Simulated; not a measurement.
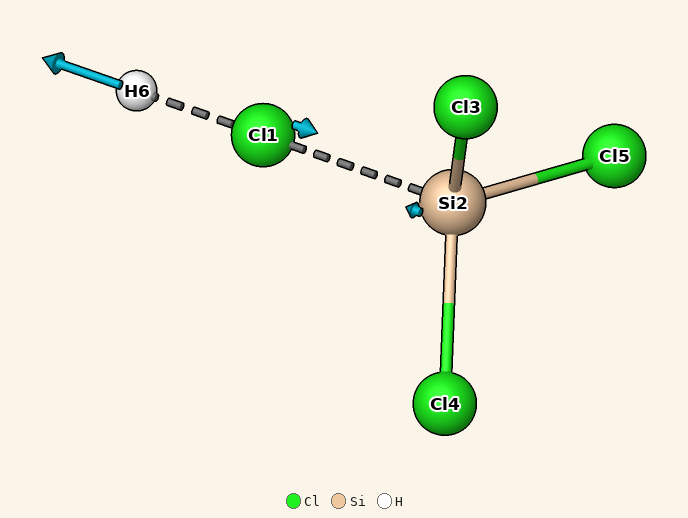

The arrows show one normal mode. Broken sticks mark bonds that form or break. State: neutral, doublet. Harmonic vibrations computed with UKS PBE0-D4/def2-TZVP at a stationary point of the same level. It is a saddle point of order 1.

At what wavenumber does it lie?

Answer. 494i cm⁻¹; it is mode 1 of 12 counted from the lowest. It is the reaction coordinate: Cl1–H6 forms (1.51 Å), Cl1–Si2 breaks (2.28 Å), or the reverse.

Time and hardware: the PBE0-D4/def2-TZVP vibrational analysis behind this (6 atoms in its input) needed 76 s (wall time) on 8 threads of Arm Neoverse V2. The host was shared with other jobs. The program was a development build.
